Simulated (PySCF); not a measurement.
```xyz
16

C    -2.7131   -0.0732    0.0892
C    -1.3007   -0.5961    0.2610
S    -0.1313    0.6610   -0.4396
O    -0.1270    1.7805    0.5016
C     1.4334   -0.2976    0.0111
C     2.6359    0.4982   -0.4365
F     1.3835   -1.5168   -0.6172
H    -2.9532    0.0380   -0.9661
H    -2.8026    0.8992    0.5695
H    -3.4344   -0.7521    0.5395
H    -1.0527   -0.7274    1.3132
H    -1.1381   -1.5219   -0.2868
H     1.4195   -0.4780    1.0906
H     2.6409    0.5780   -1.5214
H     2.5723    1.4939   -0.0057
H     3.5600    0.0231   -0.1138
```

Geometry: GFN2-xTB.

These are results of wB97X-D/def2-SVPD, SCF density, gas phase in PySCF 2.14.0, not measurements.

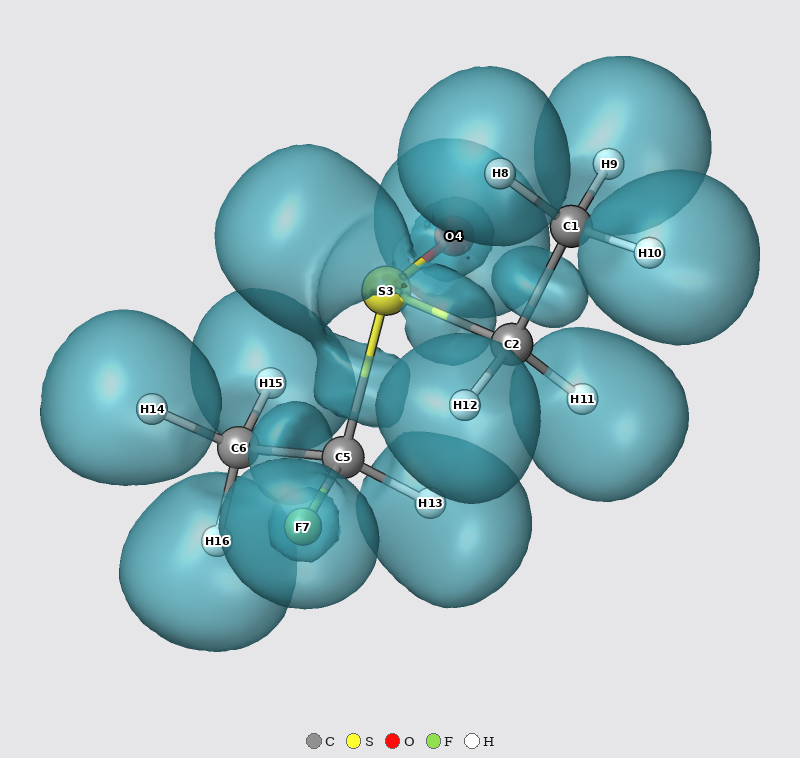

C4H9FOS. Isosurface of the ELF at 0.75 (cyan), seen at an oblique angle. Core shells and regions of very low density are left out.

Describe the localisation domains.

Answer. The ELF exceeds this value in two regions between bonded C–C atoms (shared pairs), nine regions around hydrogen nuclei, one region on F in which the atom's valence shell and bonds are merged, one region on O in which the atom's valence shell and bonds are merged and one region on S in which the atom's valence shell and bonds are merged.

Values along some short contacts:
C–F (1.37 Å): the ELF peaks at about 0.85 between the atoms, as expected for a shared but strongly polarised pair. S–O (1.46 Å): the ELF peaks at about 0.80 between the atoms: a polar covalent bond.

Cost: the TDDFT wB97X-D/def2-SVPD run behind this (16 atoms in its input) took 82 s (wall time) on one thread of Arm Neoverse N1, with a peak memory of 0.92 GiB. The host was shared, so the time is rough.
